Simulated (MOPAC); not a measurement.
**C2H7NOSn (SMILES [H]/N=[CH]\[SnH2][O]C) at PM3**

What is the adiabatic ionisation energy of C2H7NOSn at PM3? 

Program for the calculation: MOPAC 23.2.5.

6 further runs of the same task are left out: 6 set aside as unsound or not needed.

## 1. The molecule

The species is C2H7NOSn (12 atoms), meant as a singlet with charge 0. SMILES: `[H]/N=[CH]\[SnH2][O]C`. All atoms were displaced at random from a relaxed shape. The run starts from this shape.

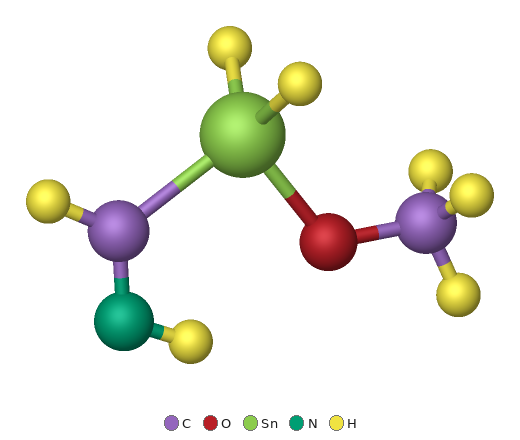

The structure, seen from a chosen angle (carbon purple, oxygen red, tin green, nitrogen teal, hydrogen yellow).

## 2. A geometry optimisation at PM3

File run.mop:

```
PM3 GRADIENTS DISP CYCLES=300 PRECISE GNORM=0.05 SINGLET AUX(PRECISION=9) THREADS=1
C2H7NOSn

C -2.057743 1 0.157188 1 -0.365561 1
O -0.686559 1 0.445741 1 -0.188363 1
Sn 0.597903 1 -0.964596 1 0.298103 1
C 2.291354 1 0.365115 1 0.290537 1
N 2.149553 1 1.570711 1 -0.011789 1
H -2.509150 1 -0.185717 1 0.563265 1
H -2.263287 1 -0.575955 1 -1.150848 1
H -2.562516 1 1.111376 1 -0.629405 1
H 0.556658 1 -2.186396 1 -0.916808 1
H 0.101635 1 -1.599238 1 1.816380 1
H 3.305487 1 -0.009173 1 0.520919 1
H 1.192405 1 1.823612 1 -0.211955 1
```

The run is started by

```console
$ mopac run.mop
```

run.out:

```text
MOPAC v23.2.5
PM3 CALCULATION RESULTS

 *  PM3        - The PM3 Hamiltonian to be used
 *  SINGLET    - SPIN STATE DEFINED AS A SINGLET
 *  PRECISE    - TIGHTER CRITERIA TO BE USED
 *  THREADS=1  - MULTI-THREADING NOT USED
 *  CYCLES=    - DO A MAXIMUM OF 300 STEPS
 *  GNORM      - EXIT WHEN GRADIENT NORM DROPS BELOW 0.050
 *  AUX        - OUTPUT AUXILIARY INFORMATION
 *  GRADIENTS  - ALL GRADIENTS TO BE PRINTED
 *  DISP       - PRINT DISPERSION AND HYDROGEN BOND ENERGIES
PM3 GRADIENTS DISP CYCLES=300 PRECISE GNORM=0.05 SINGLET AUX(PRECISION=9) THREADS=1
 C2H7NOSn

   ATOM   CHEMICAL          X               Y               Z
  NUMBER   SYMBOL      (ANGSTROMS)     (ANGSTROMS)     (ANGSTROMS)

     1       C         -2.05774300  *   0.15718800  *  -0.36556100  *
     2       O         -0.68655900  *   0.44574100  *  -0.18836300  *
     3      Sn          0.59790300  *  -0.96459600  *   0.29810300  *
     4       C          2.29135400  *   0.36511500  *   0.29053700  *
     5       N          2.14955300  *   1.57071100  *  -0.01178900  *
     6       H         -2.50915000  *  -0.18571700  *   0.56326500  *
     7       H         -2.26328700  *  -0.57595500  *  -1.15084800  *
     8       H         -2.56251600  *   1.11137600  *  -0.62940500  *
     9       H          0.55665800  *  -2.18639600  *  -0.91680800  *
    10       H          0.10163500  *  -1.59923800  *   1.81638000  *
    11       H          3.30548700  *  -0.00917300  *   0.52091900  *
    12       H          1.19240500  *   1.82361200  *  -0.21195500  *

          CARTESIAN COORDINATES

    NO.       ATOM           X           Y           Z

     1         C         -2.0577      0.1572     -0.3656
     2         O         -0.6866      0.4457     -0.1884
     3        Sn          0.5979     -0.9646      0.2981
     4         C          2.2914      0.3651      0.2905
     5         N          2.1496      1.5707     -0.0118
     6         H         -2.5091     -0.1857      0.5633
     7         H         -2.2633     -0.5760     -1.1508
     8         H         -2.5625      1.1114     -0.6294
     9         H          0.5567     -2.1864     -0.9168
    10         H          0.1016     -1.5992      1.8164
    11         H          3.3055     -0.0092      0.5209
    12         H          1.1924      1.8236     -0.2120

           Empirical Formula: C2 H7 N O Sn  =    12 atoms

      MOLECULAR POINT GROUP   :   Cs

 SINGLET STATE CALCULATION

      RHF CALCULATION, NO. OF DOUBLY OCCUPIED LEVELS = 15

          Geometry optimization using EF

          DIAGONAL MATRIX USED AS START HESSIAN

 CYCLE:     1 TIME:   0.004 TIME LEFT:  2.00D  GRAD.:    93.728 HEAT:  13.01847
 CYCLE:     2 TIME:   0.004 TIME LEFT:  2.00D  GRAD.:    67.886 HEAT:  11.58710
 CYCLE:     3 TIME:   0.004 TIME LEFT:  2.00D  GRAD.:    49.774 HEAT:  10.92213
 CYCLE:     4 TIME:   0.000 TIME LEFT:  2.00D  GRAD.:    31.763 HEAT:  10.38942
 CYCLE:     5 TIME:   0.004 TIME LEFT:  2.00D  GRAD.:    30.296 HEAT:  10.13476
 CYCLE:     6 TIME:   0.000 TIME LEFT:  2.00D  GRAD.:    18.944 HEAT:  9.779154
 CYCLE:     7 TIME:   0.004 TIME LEFT:  2.00D  GRAD.:    17.931 HEAT:  9.638966
 CYCLE:     8 TIME:   0.000 TIME LEFT:  2.00D  GRAD.:    21.417 HEAT:  9.451847
 CYCLE:     9 TIME:   0.004 TIME LEFT:  2.00D  GRAD.:    12.089 HEAT:  9.131765
 CYCLE:    10 TIME:   0.000 TIME LEFT:  2.00D  GRAD.:    11.498 HEAT:  8.844375
 CYCLE:    11 TIME:   0.000 TIME LEFT:  2.00D  GRAD.:    14.798 HEAT:  8.687184
 CYCLE:    12 TIME:   0.004 TIME LEFT:  2.00D  GRAD.:     9.603 HEAT:  8.583812
 CYCLE:    13 TIME:   0.000 TIME LEFT:  2.00D  GRAD.:    10.818 HEAT:  8.487860
 CYCLE:    14 TIME:   0.000 TIME LEFT:  2.00D  GRAD.:     9.774 HEAT:  8.376545
 CYCLE:    15 TIME:   0.004 TIME LEFT:  2.00D  GRAD.:     6.710 HEAT:  8.298082
 CYCLE:    16 TIME:   0.000 TIME LEFT:  2.00D  GRAD.:     7.670 HEAT:  8.250454
 CYCLE:    17 TIME:   0.000 TIME LEFT:  2.00D  GRAD.:     7.713 HEAT:  8.185659
 CYCLE:    18 TIME:   0.004 TIME LEFT:  2.00D  GRAD.:     8.499 HEAT:  8.062354
 CYCLE:    19 TIME:   0.000 TIME LEFT:  2.00D  GRAD.:     7.721 HEAT:  7.963688
 CYCLE:    20 TIME:   0.004 TIME LEFT:  2.00D  GRAD.:     6.219 HEAT:  7.863264
 CYCLE:    21 TIME:   0.000 TIME LEFT:  2.00D  GRAD.:     5.304 HEAT:  7.792165
 CYCLE:    22 TIME:   0.000 TIME LEFT:  2.00D  GRAD.:     4.535 HEAT:  7.762114
 CYCLE:    23 TIME:   0.004 TIME LEFT:  2.00D  GRAD.:     3.798 HEAT:  7.744843
 CYCLE:    24 TIME:   0.000 TIME LEFT:  2.00D  GRAD.:     3.408 HEAT:  7.726457
 CYCLE:    25 TIME:   0.004 TIME LEFT:  2.00D  GRAD.:     5.738 HEAT:  7.667088
 CYCLE:    26 TIME:   0.000 TIME LEFT:  2.00D  GRAD.:     4.791 HEAT:  7.638707
 CYCLE:    27 TIME:   0.004 TIME LEFT:  2.00D  GRAD.:     5.216 HEAT:  7.589649
 CYCLE:    28 TIME:   0.000 TIME LEFT:  2.00D  GRAD.:     3.298 HEAT:  7.573228
 CYCLE:    29 TIME:   0.000 TIME LEFT:  2.00D  GRAD.:     2.854 HEAT:  7.546835
 CYCLE:    30 TIME:   0.004 TIME LEFT:  2.00D  GRAD.:     3.706 HEAT:  7.525741
 CYCLE:    31 TIME:   0.000 TIME LEFT:  2.00D  GRAD.:     2.794 HEAT:  7.511763
 CYCLE:    32 TIME:   0.004 TIME LEFT:  2.00D  GRAD.:     2.772 HEAT:  7.502691
 CYCLE:    33 TIME:   0.000 TIME LEFT:  2.00D  GRAD.:     2.256 HEAT:  7.492737
 CYCLE:    34 TIME:   0.000 TIME LEFT:  2.00D  GRAD.:     1.936 HEAT:  7.485610
 CYCLE:    35 TIME:   0.004 TIME LEFT:  2.00D  GRAD.:     2.028 HEAT:  7.477903
 CYCLE:    36 TIME:   0.000 TIME LEFT:  2.00D  GRAD.:     1.347 HEAT:  7.474708
 CYCLE:    37 TIME:   0.000 TIME LEFT:  2.00D  GRAD.:     1.128 HEAT:  7.469975
 CYCLE:    38 TIME:   0.004 TIME LEFT:  2.00D  GRAD.:     0.685 HEAT:  7.468890
 CYCLE:    39 TIME:   0.000 TIME LEFT:  2.00D  GRAD.:     0.424 HEAT:  7.467986
 CYCLE:    40 TIME:   0.000 TIME LEFT:  2.00D  GRAD.:     0.398 HEAT:  7.467392
 CYCLE:    41 TIME:   0.004 TIME LEFT:  2.00D  GRAD.:     0.259 HEAT:  7.467125
 CYCLE:    42 TIME:   0.000 TIME LEFT:  2.00D  GRAD.:     0.129 HEAT:  7.467036
 CYCLE:    43 TIME:   0.000 TIME LEFT:  2.00D  GRAD.:     0.086 HEAT:  7.467008
 CYCLE:    44 TIME:   0.004 TIME LEFT:  2.00D  GRAD.:     0.058 HEAT:  7.466998
 CYCLE:    45 TIME:   0.000 TIME LEFT:  2.00D  GRAD.:     0.044 HEAT:  7.466992

     GRADIENT =  0.04433 IS LESS THAN CUTOFF =  0.05000

 -------------------------------------------------------------------------------
 PM3 GRADIENTS DISP CYCLES=300 PRECISE GNORM=0.05 SINGLET AUX(PRECISION=9) THREADS=1
 C2H7NOSn

     GEOMETRY OPTIMISED USING EIGENVECTOR FOLLOWING (EF).
     SCF FIELD WAS ACHIEVED

                              PM3 CALCULATION

          FINAL HEAT OF FORMATION =          7.46699 KCAL/MOL =      31.24189 KJ/MOL

          TOTAL ENERGY            =     -20310.42246 KCAL/MOL = ELECTRONIC ENERGY + CORE-CORE REPULSION
          ENERGY OF ATOMS         =      20317.88945 KCAL/MOL
                              SUM =          7.46699 KCAL/MOL
          DISPERSION ENERGY       =          0.00000 KCAL/MOL
                              SUM =          7.46699 KCAL/MOL = FINAL HEAT OF FORMATION

          TOTAL ENERGY            =       -880.74328 EV
          ELECTRONIC ENERGY       =      -2895.99363 EV
          CORE-CORE REPULSION     =       2015.25035 EV
          COSMO AREA              =        140.98 SQUARE ANGSTROMS
          COSMO VOLUME            =        132.08 CUBIC ANGSTROMS

          GRADIENT NORM           =          0.04433          =       0.01280 PER ATOM
          IONIZATION POTENTIAL    =          9.494421 EV
          HOMO LUMO ENERGIES (EV) =         -9.494 -0.803
          NO. OF FILLED LEVELS    =         15
          MOLECULAR WEIGHT        =        179.7734         POINT GROUP:  Cs

          MOLECULAR DIMENSIONS (Angstroms)

            Atom       Atom       Distance
            H    11    H     8     6.20927
            H    12    H     9     4.37197
            H     9    H    10     2.61901

          SCF CALCULATIONS        =         49

          WALL-CLOCK TIME         =      0.082 SECONDS
          COMPUTATION TIME        =      0.075 SECONDS

       FINAL  POINT  AND  DERIVATIVES

   PARAMETER     ATOM    TYPE            VALUE        GRADIENT
      1          1  C    CARTESIAN X    -2.172577      0.003623  KCAL/ANGSTROM
      2          1  C    CARTESIAN Y    -0.001818     -0.002963  KCAL/ANGSTROM
      3          1  C    CARTESIAN Z    -0.328918      0.001844  KCAL/ANGSTROM
      4          2  O    CARTESIAN X    -0.872477      0.000158  KCAL/ANGSTROM
      5          2  O    CARTESIAN Y     0.450768      0.007776  KCAL/ANGSTROM
      6          2  O    CARTESIAN Z    -0.271696      0.011376  KCAL/ANGSTROM
      7          3 Sn    CARTESIAN X     0.543992     -0.004950  KCAL/ANGSTROM
      8          3 Sn    CARTESIAN Y    -0.858459     -0.000621  KCAL/ANGSTROM
      9          3 Sn    CARTESIAN Z     0.262899     -0.000042  KCAL/ANGSTROM
     10          4  C    CARTESIAN X     2.327436      0.024908  KCAL/ANGSTROM
     11          4  C    CARTESIAN Y     0.320248     -0.001628  KCAL/ANGSTROM
     12          4  C    CARTESIAN Z     0.298752      0.002219  KCAL/ANGSTROM
     13          5  N    CARTESIAN X     2.476696     -0.009996  KCAL/ANGSTROM
     14          5  N    CARTESIAN Y     1.555761      0.006856  KCAL/ANGSTROM
     15          5  N    CARTESIAN Z     0.070642     -0.000030  KCAL/ANGSTROM
     16          6  H    CARTESIAN X    -2.528825     -0.008432  KCAL/ANGSTROM
     17          6  H    CARTESIAN Y    -0.356246      0.007162  KCAL/ANGSTROM
     18          6  H    CARTESIAN Z     0.647482     -0.001293  KCAL/ANGSTROM
     19          7  H    CARTESIAN X    -2.297636      0.003419  KCAL/ANGSTROM
     20          7  H    CARTESIAN Y    -0.802304     -0.007772  KCAL/ANGSTROM
     21          7  H    CARTESIAN Z    -1.070142     -0.002022  KCAL/ANGSTROM
     22          8  H    CARTESIAN X    -2.766058      0.006723  KCAL/ANGSTROM
     23          8  H    CARTESIAN Y     0.867629     -0.004186  KCAL/ANGSTROM
     24          8  H    CARTESIAN Z    -0.634795     -0.011350  KCAL/ANGSTROM
     25          9  H    CARTESIAN X     0.663181     -0.004324  KCAL/ANGSTROM
     26          9  H    CARTESIAN Y    -2.097018      0.002382  KCAL/ANGSTROM
     27          9  H    CARTESIAN Z    -0.879528      0.000876  KCAL/ANGSTROM
     28         10  H    CARTESIAN X     0.212040      0.000464  KCAL/ANGSTROM
     29         10  H    CARTESIAN Y    -1.500380      0.000558  KCAL/ANGSTROM
     30         10  H    CARTESIAN Z     1.789827      0.005684  KCAL/ANGSTROM
     31         11  H    CARTESIAN X     3.224585     -0.001605  KCAL/ANGSTROM
     32         11  H    CARTESIAN Y    -0.253090     -0.012952  KCAL/ANGSTROM
     33         11  H    CARTESIAN Z     0.553143     -0.012975  KCAL/ANGSTROM
     34         12  H    CARTESIAN X     1.692033     -0.009985  KCAL/ANGSTROM
     35         12  H    CARTESIAN Y     2.107637      0.005388  KCAL/ANGSTROM
     36         12  H    CARTESIAN Z    -0.162543      0.005713  KCAL/ANGSTROM

   ATOM   CHEMICAL          X               Y               Z
  NUMBER   SYMBOL      (ANGSTROMS)     (ANGSTROMS)     (ANGSTROMS)

     1       C         -2.17257732  *  -0.00181763  *  -0.32891799  *
     2       O         -0.87247744  *   0.45076808  *  -0.27169626  *
     3      Sn          0.54399156  *  -0.85845882  *   0.26289902  *
     4       C          2.32743611  *   0.32024791  *   0.29875197  *
     5       N          2.47669603  *   1.55576066  *   0.07064223  *
     6       H         -2.52882523  *  -0.35624648  *   0.64748209  *
     7       H         -2.29763581  *  -0.80230437  *  -1.07014215  *
     8       H         -2.76605797  *   0.86762927  *  -0.63479459  *
     9       H          0.66318142  *  -2.09701761  *  -0.87952803  *
    10       H          0.21203960  *  -1.50038014  *   1.78982727  *
    11       H          3.22458521  *  -0.25309007  *   0.55314297  *
    12       H          1.69203263  *   2.10763676  *  -0.16254328  *

                             CARTESIAN COORDINATES

   1    C       -2.172577322    -0.001817634    -0.328917985
   2    O       -0.872477443     0.450768078    -0.271696255
   3   Sn        0.543991561    -0.858458817     0.262899016
   4    C        2.327436113     0.320247906     0.298751971
   5    N        2.476696026     1.555760662     0.070642231
   6    H       -2.528825233    -0.356246477     0.647482094
   7    H       -2.297635806    -0.802304374    -1.070142154
   8    H       -2.766057969     0.867629269    -0.634794593
   9    H        0.663181417    -2.097017614    -0.879528026
  10    H        0.212039599    -1.500380135     1.789827274
  11    H        3.224585213    -0.253090066     0.553142972
  12    H        1.692032626     2.107636757    -0.162543282

           Empirical Formula: C2 H7 N O Sn  =    12 atoms

      MOLECULAR POINT GROUP   :   Cs

                  EIGENVALUES
 -37.09465 -31.93629 -26.12612 -20.89557 -17.83845 -16.44924 -15.91067 -15.88373
 -14.72707 -13.83757 -13.03406 -11.79497 -11.15626 -10.81272  -9.49442  -0.80300
   0.05444   0.41101   0.46443   1.22203   3.16166   3.69431   4.30989   4.39953
   4.46388   5.35356   6.14960

              NET ATOMIC CHARGES AND DIPOLE CONTRIBUTIONS

  ATOM NO.   TYPE          CHARGE      No. of ELECS.   s-Pop       p-Pop
    1          C           0.108307        3.8917     1.11758     2.77412
    2          O          -0.488494        6.4885     1.83085     4.65764
    3         Sn           0.757006        3.2430     1.09391     2.14908
    4          C          -0.283970        4.2840     1.29379     2.99018
    5          N          -0.005398        5.0054     1.55964     3.44576
    6          H           0.001507        0.9985     0.99849
    7          H           0.001297        0.9987     0.99870
    8          H           0.039001        0.9610     0.96100
    9          H          -0.149245        1.1492     1.14924
   10          H          -0.149929        1.1499     1.14993
   11          H           0.096262        0.9037     0.90374
   12          H           0.073656        0.9263     0.92634
 DIPOLE           X         Y         Z       TOTAL
 POINT-CHG.     0.567    -1.290     0.432     1.474
 HYBRID        -1.427    -0.477    -0.114     1.509
 SUM           -0.860    -1.766     0.318     1.990

          ATOMIC ORBITAL ELECTRON POPULATIONS

     Atom    s        px        py        pz
    1  C   1.11758   0.84307   0.96885   0.96220
    2  O   1.83085   1.20927   1.53808   1.91029
    3 Sn   1.09391   0.65091   0.70503   0.79314
    4  C   1.29379   1.00955   0.99511   0.98553
    5  N   1.55964   1.37960   1.05380   1.01236
    6  H   0.99849
    7  H   0.99870
    8  H   0.96100
    9  H   1.14924
   10  H   1.14993
   11  H   0.90374
   12  H   0.92634

 *                    *
 * JOB ENDED NORMALLY *
 *                    *

 TOTAL JOB TIME:             0.08 SECONDS

 == MOPAC DONE ==
```

It took 0.1 s on 1 thread of Intel Xeon 6975P-C (Granite Rapids), shared host.

Steps, from the record of the run:

```tsv
step	energy from the first frame kept (eV)	largest force (eV/Å)
0	0.0000	2.2143
2	-0.0909	1.2506
4	-0.1250	0.7225
6	-0.1465	0.4834
8	-0.1685	0.2424
10	-0.1878	0.3179
12	-0.1965	0.2655
14	-0.2047	0.1522
16	-0.2096	0.1549
18	-0.2192	0.1463
20	-0.2266	0.1145
22	-0.2287	0.0881
24	-0.2321	0.1354
26	-0.2354	0.1060
28	-0.2373	0.0579
30	-0.2388	0.0572
32	-0.2396	0.0458
34	-0.2403	0.0508
36	-0.2406	0.0220
38	-0.2407	0.0100
40	-0.2407	0.0063
42	-0.2407	0.0022
44	-0.2407	0.0011
```

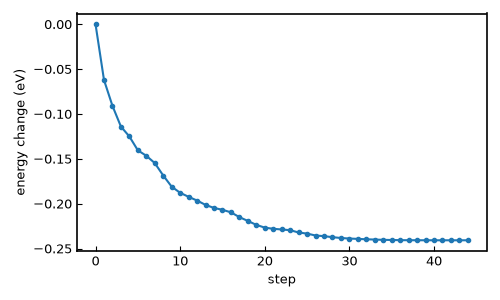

Energy along the run.

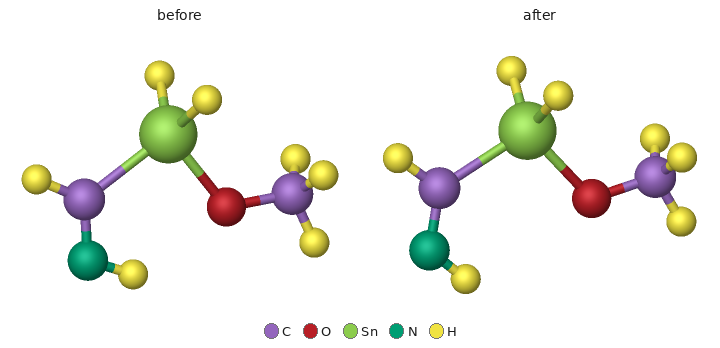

Before and after, at one scale.

After the run. Bond lengths: C1–O2 1.378 Å, O2–Sn3 2.002 Å, Sn3–C4 2.138 Å, C4–N5 1.265 Å, C1–H6 1.098 Å, C1–H7 1.098 Å, C1–H8 1.096 Å, Sn3–H9 1.689 Å, Sn3–H10 1.689 Å, C4–H11 1.095 Å, N5–H12 0.987 Å. Some angles: C1–O2–Sn3 117.6°, O2–Sn3–C4 103.5°, Sn3–C4–N5 129.3°, O2–C1–H6 112.0°, O2–C1–H7 112.0°, O2–C1–H8 105.2°, O2–Sn3–H9 110.4°, O2–Sn3–H10 110.5°, C4–Sn3–H9 110.9°, C4–Sn3–H10 111.0°.

## 3. The doublet cation: a structure relaxation at PM3

File mol.mop:

```
PM3 CYCLES=300 CHARGE=1 DISP DOUBLET GNORM=0.05 UHF THREADS=1 AUX(PRECISION=6)
C2H7NOSn, PM3

C     -2.172577 1    -0.001818 1    -0.328918 1
O     -0.872477 1     0.450768 1    -0.271696 1
Sn     0.543992 1    -0.858459 1     0.262899 1
C      2.327436 1     0.320248 1     0.298752 1
N      2.476696 1     1.555761 1     0.070642 1
H     -2.528825 1    -0.356246 1     0.647482 1
H     -2.297636 1    -0.802304 1    -1.070142 1
H     -2.766058 1     0.867629 1    -0.634795 1
H      0.663181 1    -2.097018 1    -0.879528 1
H      0.212040 1    -1.500380 1     1.789827 1
H      3.224585 1    -0.253090 1     0.553143 1
H      1.692033 1     2.107637 1    -0.162543 1
```

The run is started by

```console
$ mopac mol.mop
```

mol.out (excerpt; [...] marks lines left out):

```text
MOPAC v23.2.5
PM3 CALCULATION RESULTS
[...]
 *  GNORM      - EXIT WHEN GRADIENT NORM DROPS BELOW 0.050
[...]
           Empirical Formula: C2 H7 N O Sn  =    12 atoms
      MOLECULAR POINT GROUP   :   Cs
[...]
 CYCLE:     1 TIME:   0.004 TIME LEFT:  2.00D  GRAD.:   129.492 HEAT:  213.9171
[...]
 CYCLE:    68 TIME:   0.004 TIME LEFT:  2.00D  GRAD.:     0.046 HEAT:  198.2343
[...]
     SCF FIELD WAS ACHIEVED
[...]
                              SUM =        198.23430 KCAL/MOL = FINAL HEAT OF FORMATION
          TOTAL ENERGY            =       -872.47082 EV
          ELECTRONIC ENERGY       =      -2915.36864 EV
          CORE-CORE REPULSION     =       2042.89782 EV
          COSMO AREA              =        141.66 SQUARE ANGSTROMS
          COSMO VOLUME            =        132.71 CUBIC ANGSTROMS
          GRADIENT NORM           =          0.04566          =       0.01318 PER ATOM
          IONIZATION POTENTIAL    =         14.914380 EV
          ALPHA SOMO LUMO (EV)    =        -14.921 -5.650
          BETA  SOMO LUMO (EV)    =        -14.914 -6.936
          NO. OF ALPHA ELECTRONS  =         15
          NO. OF BETA  ELECTRONS  =         14
          MOLECULAR WEIGHT        =        179.7734         POINT GROUP:  Cs
[...]
              NET ATOMIC CHARGES AND DIPOLE CONTRIBUTIONS
  ATOM NO.   TYPE          CHARGE      No. of ELECS.   s-Pop       p-Pop
    1          C           0.117747        3.8823     1.11992     2.76233
    2          O          -0.545059        6.5451     1.83020     4.71485
    3         Sn           1.126490        2.8735     1.08236     1.79115
    4          C          -0.346720        4.3467     1.35009     2.99663
    5          N           0.421613        4.5784     1.30639     3.27199
    6          H           0.023437        0.9766     0.97656
    7          H           0.022904        0.9771     0.97710
    8          H           0.066936        0.9331     0.93306
    9          H          -0.127745        1.1277     1.12775
   10          H          -0.127204        1.1272     1.12720
   11          H           0.188063        0.8119     0.81194
   12          H           0.179540        0.8205     0.82046
 DIPOLE           X         Y         Z       TOTAL
 POINT-CHG.     4.193     2.886     0.002     5.090
 HYBRID         0.257     0.775    -0.128     0.826
 SUM            4.450     3.661    -0.126     5.764
[...]
 * JOB ENDED NORMALLY *
[...]
```

It took 0.16 s on 1 thread of Intel Xeon 6975P-C (Granite Rapids), shared host.

The path in brief:

```tsv
step	energy from the first frame kept (eV)	largest force (eV/Å)
0	0.0000	3.8244
3	-0.4187	1.1515
6	-0.4995	1.6112
9	-0.5886	0.4716
12	-0.6319	0.2318
15	-0.6581	0.2991
18	-0.6656	0.0801
21	-0.6696	0.1241
24	-0.6734	0.0356
27	-0.6745	0.0366
30	-0.6755	0.0539
33	-0.6769	0.0398
36	-0.6774	0.0710
39	-0.6784	0.0520
42	-0.6794	0.0420
45	-0.6799	0.0157
48	-0.6800	0.0095
51	-0.6801	0.0032
54	-0.6801	0.0017
57	-0.6801	0.0025
60	-0.6801	0.0021
63	-0.6801	0.0025
66	-0.6801	0.0014
67	-0.6801	0.0010
```

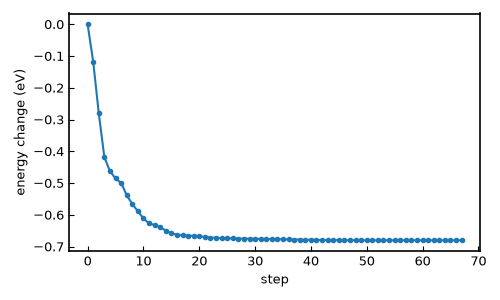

Energy along the run.

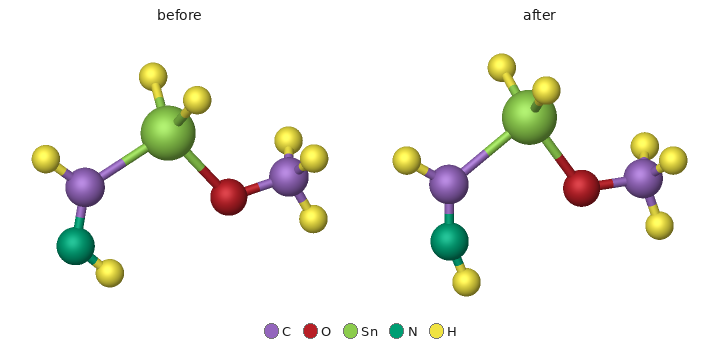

Before and after, at one scale.

After the run. Bond lengths: C1–O2 1.386 Å, O2–Sn3 1.973 Å, Sn3–C4 2.242 Å, C4–N5 1.228 Å, C1–H6 1.097 Å, C1–H7 1.097 Å, C1–H8 1.097 Å, Sn3–H9 1.677 Å, Sn3–H10 1.677 Å, C4–H11 1.107 Å, N5–H12 0.979 Å. Some angles: C1–O2–Sn3 121.0°, O2–Sn3–C4 89.6°, Sn3–C4–N5 125.7°, O2–C1–H6 111.5°, O2–C1–H7 111.5°, O2–C1–H8 104.3°, O2–Sn3–H9 116.1°, O2–Sn3–H10 116.1°, C4–Sn3–H9 103.7°, C4–Sn3–H10 103.7°.

## 4. Summary of results

Level: PM3.

| quantity | value |
| --- | --- |
| run 1, PM3: total energy at the end | -32.36672 Eh |
| run 1, PM3: dipole moment | 1.99 D |
| run 1, PM3: HOMO energy | -9.49 eV |
| run 1, PM3: LUMO energy | -0.80 eV |
| run 1, PM3: HOMO–LUMO gap | 8.69 eV |
| run 1, PM3: heat of formation | 7.5 kcal/mol |
| doublet cation: total energy at the end | -32.06271 Eh |
| doublet cation: HOMO energy (over α and β) | -14.91 eV |
| doublet cation: LUMO energy (over α and β) | -6.94 eV |
| doublet cation: heat of formation | 198.2 kcal/mol |
| doublet cation: ⟨S²⟩ | 0.766 |
| adiabatic ionisation energy (to the doublet cation, no zero-point term) | 8.272 eV |

**Reading.** The adiabatic ionisation energy (to the doublet cation, no zero-point term) is 8.27 eV (798 kJ/mol). The optimisation (run 1, PM3) took 44 steps and changed the energy by -0.241 eV. The optimisation (doublet cation) took 67 steps and changed the energy by -0.680 eV.
